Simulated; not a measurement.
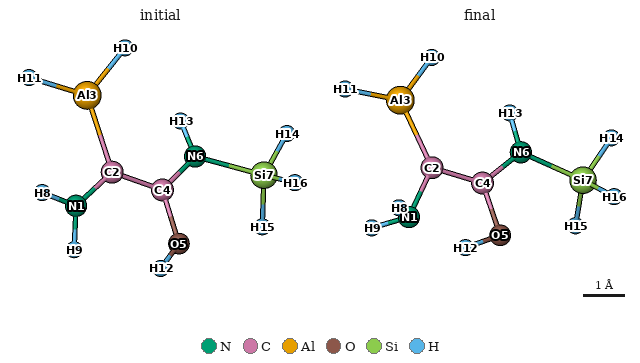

The structure of C₂H₉AlN₂OSi before (left) and after (right) a relaxation, at one scale.

The picture is a ball-and-stick view, seen at a tilt.

The run prepares the start of a later molecular dynamics calculation, from a guessed geometry.

The calculation used an electronic-structure code, UKS BHLYP-D4/STO-3G. (collinear spin; force threshold 0.02 eV/Å; at most 40 steps)

Question: Summarise the run.

Answer: The largest move after the best rigid fit is that of H8, 1.11 Å. Largest moves by element: H 1.11 Å, N 0.42 Å, Al 0.26 Å, O 0.21 Å, C 0.18 Å, Si 0.14 Å. Some distances before and after: Al3–H10 1.633 → 1.488 Å, C2–Al3 1.986 → 1.845 Å, N1–C2 1.369 → 1.505 Å, Al3–H11 1.602 → 1.486 Å. Among the angles between lasting bonds that change: C4–O5–H12 126.3° → 95.6°, N1–C2–C4 123.8° → 105.7°, N1–C2–Al3 113.3° → 128.2°. Over 14 accepted moves (15 points after the start) the energy falls by 2.807 eV. Largest force component: 9.4 eV/Å at the start, 0.015 eV/Å at the end. The line search rejected the trial step at point 9 of the run, counted from 0.

Limits of the set-up: STO-3G is a minimal basis, so the numbers are rough.

Cost: the BHLYP-D4/STO-3G relaxation behind this (16 atoms in its input) took 2.3 min of wall time on one thread of Arm Neoverse V1, with a peak memory of 0.22 GiB. Command: `dft run input.yaml --threads 1 --pin off --max-ram 2048MiB --backend cpu --events-out ev --progress --plain --runs-dir out`. The host was shared, and the program was a development build.
